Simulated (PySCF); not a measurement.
# What a change does: NMR shielding calculation on C5H8Si

System: C5H8Si.
Method of run 1: GIAO PBE0/6-31G* NMR shielding, non-relativistic, gas phase (PySCF 2.14.0).

The geometry comes from this level: PBE0-D3(BJ)/def2-SVP. Text and figures count atoms from 1; the logs count them from 0 in places.

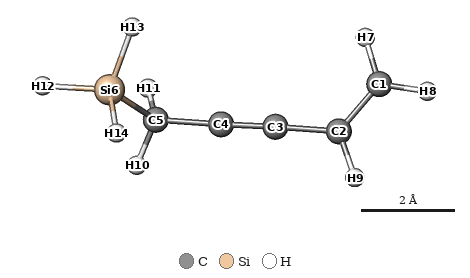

**Figure 1.** The structure (ball-and-stick view, seen at a tilt; atoms are numbered from 1 in the order of the input).

## Input file, run 1
```
{"job": {"kind": "nmr", "xc": "PBE0", "basis": "6-31G*", "pop": true}, "charge": 0, "multiplicity": 1}
C      3.102032     0.923750    -0.247950
C      2.288563     0.697364     0.794803
C      1.047197     0.007341     0.725709
C     -0.014763    -0.587328     0.698043
C     -1.307403    -1.235624     0.631655
Si    -2.655654    -0.030991     0.039171
H      2.850442     0.576965    -1.253375
H      4.042082     1.463960    -0.115376
H      2.578823     1.063689     1.787478
H     -1.604132    -1.630428     1.618756
H     -1.283541    -2.094146    -0.061994
H     -3.966282    -0.749655    -0.015184
H     -2.313510     0.475718    -1.321685
H     -2.760267     1.114660     0.989090
```

The first line tells a small driver script what to run in PySCF; the rest is the geometry in Å.

Command:
```bash
OMP_NUM_THREADS=1 python <driver script> task.json out
```

Hardware: 1 CPU thread, shared host.

## Output (run 1)
```
coarse grid: 12016 points
cycle   1  E = -484.3789721005  dE =  4.979e-01  |g| = 3.515e-01  |ddm| = 3.682e+00
cycle   2  E = -484.3878120445  dE = -8.840e-03  |g| = 3.010e-01  |ddm| = 7.711e-01
cycle   3  E = -484.4133745700  dE = -2.556e-02  |g| = 7.474e-02  |ddm| = 4.210e-01
cycle   4  E = -484.4142844488  dE = -9.099e-04  |g| = 4.576e-02  |ddm| = 1.017e-01
cycle   5  E = -484.4148201811  dE = -5.357e-04  |g| = 5.622e-03  |ddm| = 4.491e-02
cycle   6  E = -484.4148271515  dE = -6.970e-06  |g| = 2.254e-03  |ddm| = 8.911e-03
final grid: 110944 points
cycle   7  E = -484.3557410821  dE = -1.501e-05  |g| = 6.845e-03  |ddm| = 2.896e-02
cycle   8  E = -484.3557331961  dE =  7.886e-06  |g| = 8.903e-03  |ddm| = 1.449e-02
cycle   9  E = -484.3557530834  dE = -1.989e-05  |g| = 1.843e-03  |ddm| = 8.949e-03
cycle  10  E = -484.3557539905  dE = -9.072e-07  |g| = 3.174e-04  |ddm| = 1.982e-03
cycle  11  E = -484.3557540114  dE = -2.082e-08  |g| = 1.412e-04  |ddm| = 4.025e-04
cycle  12  E = -484.3557540166  dE = -5.234e-09  |g| = 3.829e-05  |ddm| = 1.632e-04
cycle  13  E = -484.3557540170  dE = -3.861e-10  |g| = 6.562e-06  |ddm| = 4.427e-05
converged SCF energy = -484.3557540170

GIAO shielding tensors (ppm)
atom      isotropic    diamagn.    paramagn.     s11        s22        s33       span
  0 C       71.170     256.817    -185.647    -40.027     82.938    170.598    210.625
  1 C       80.252     263.260    -183.009    -22.670     92.106    171.319    193.988
  2 C      120.635     256.529    -135.894     41.227     43.512    277.166    235.938
  3 C      107.424     264.331    -156.907     49.324     50.401    222.547    173.223
  4 C      192.936     254.145     -61.209    183.583    187.464    207.761     24.178
  5 Si     451.331     881.893    -430.562    427.032    440.008    486.953     59.921
  6 H       26.402      33.159      -6.757     22.837     25.750     30.619      7.782
  7 H       26.540      27.496      -0.956     23.737     26.110     29.774      6.037
  8 H       26.207      28.578      -2.370     23.496     26.461     28.665      5.169
  9 H       30.381      28.784       1.597     25.503     28.827     36.812     11.310
 10 H       30.351      30.493      -0.142     25.493     28.829     36.730     11.237
 11 H       27.746      28.339      -0.593     24.571     25.719     32.949      8.379
 12 H       27.717      30.503      -2.786     24.689     26.283     32.180      7.491
 13 H       27.736      29.638      -1.902     24.751     26.189     32.269      7.518
```

Run 2 used a changed input.

## The two runs side by side

| quantity | run 1 | run 2 |
| --- | --- | --- |
| outcome | converged | converged |
| total energy (hartree) | −484.355754 | −484.464438 |
| HOMO (eV) | −6.33 | −6.62 |
| LUMO (eV) | −0.37 | −0.84 |
| dipole moment (D) | 0.56 | 0.60 |
| shielding of C1 (ppm) | 71.2 | 48.8 |
| shielding of C2 (ppm) | 80.3 | 55.1 |
| shielding of C3 (ppm) | 120.6 | 97.8 |
| shielding of C4 (ppm) | 107.4 | 85.2 |
| shielding of C5 (ppm) | 192.9 | 182.0 |
| shielding of Si6 (ppm) | 451.3 | 411.1 |
| shielding of H10 (ppm) | 30.4 | 29.4 |
| SCF iterations | 13 | 14 |
| basis functions | 104 | 299 |
| wall time (shared host) | 9.4 s | 40 s |

Which change of the input explains these differences?

The change (lines with − go, lines with + come):
```diff
-"basis": "6-31G*"
+"basis": "IGLO-III"
```

The total energy of run 2 is 68.2 kcal/mol lower, which measures the change of settings and not a stability. The HOMO goes from −6.33 to −6.62 eV. The LUMO goes from −0.37 to −0.84 eV. The dipole moment goes from 0.56 to 0.60 D. Of all shieldings, the largest change is that of Si6, by −40.2 ppm. The SCF takes 14 iterations against 13. The basis functions go from 104 to 299.

## Output (run 2)
```
coarse grid: 12016 points
cycle   1  E = -484.4262332908  dE =  4.659e-01  |g| = 3.875e-01  |ddm| = 2.629e+00
cycle   2  E = -484.4304449601  dE = -4.212e-03  |g| = 3.411e-01  |ddm| = 5.525e-01
cycle   3  E = -484.4605511576  dE = -3.011e-02  |g| = 7.998e-02  |ddm| = 3.112e-01
cycle   4  E = -484.4611052619  dE = -5.541e-04  |g| = 6.572e-02  |ddm| = 6.247e-02
cycle   5  E = -484.4621629355  dE = -1.058e-03  |g| = 6.876e-03  |ddm| = 3.171e-02
cycle   6  E = -484.4621735471  dE = -1.061e-05  |g| = 2.121e-03  |ddm| = 6.133e-03
cycle   7  E = -484.4621745631  dE = -1.016e-06  |g| = 5.888e-04  |ddm| = 1.302e-03
final grid: 110944 points
cycle   8  E = -484.4644282034  dE = -6.927e-05  |g| = 6.342e-03  |ddm| = 6.681e-02
cycle   9  E = -484.4644271183  dE =  1.085e-06  |g| = 6.464e-03  |ddm| = 8.851e-03
cycle  10  E = -484.4644379607  dE = -1.084e-05  |g| = 7.858e-04  |ddm| = 4.520e-03
cycle  11  E = -484.4644380604  dE = -9.970e-08  |g| = 4.543e-04  |ddm| = 5.528e-04
cycle  12  E = -484.4644381103  dE = -4.997e-08  |g| = 1.089e-04  |ddm| = 2.510e-04
cycle  13  E = -484.4644381130  dE = -2.620e-09  |g| = 3.930e-05  |ddm| = 7.244e-05
cycle  14  E = -484.4644381133  dE = -3.376e-10  |g| = 1.606e-05  |ddm| = 2.505e-05
converged SCF energy = -484.4644381133

GIAO shielding tensors (ppm)
atom      isotropic    diamagn.    paramagn.     s11        s22        s33       span
  0 C       48.764     254.196    -205.433    -78.314     63.628    160.977    239.290
  1 C       55.090     249.617    -194.527    -62.659     68.900    159.028    221.687
  2 C       97.766     264.651    -166.885      7.120     11.943    274.235    267.115
  3 C       85.240     258.831    -173.591     19.106     21.420    215.192    196.086
  4 C      182.009     247.079     -65.070    171.523    175.948    198.555     27.032
  5 Si     411.128     887.988    -476.860    381.985    397.964    453.436     71.452
  6 H       25.609      33.256      -7.647     21.868     25.249     29.712      7.844
  7 H       25.793      28.080      -2.287     22.845     25.477     29.059      6.214
  8 H       25.283      29.239      -3.956     22.634     25.234     27.979      5.345
  9 H       29.414      27.266       2.148     24.416     27.959     35.868     11.452
 10 H       29.390      28.847       0.543     24.437     27.964     35.770     11.333
 11 H       27.146      28.309      -1.163     24.130     24.857     32.453      8.323
 12 H       27.242      30.425      -3.183     24.420     25.818     31.488      7.068
 13 H       27.270      29.583      -2.312     24.503     25.731     31.577      7.074
```

Hardware used for the timed runs behind this: one thread of Arm Neoverse V2. The machines were shared with other jobs.
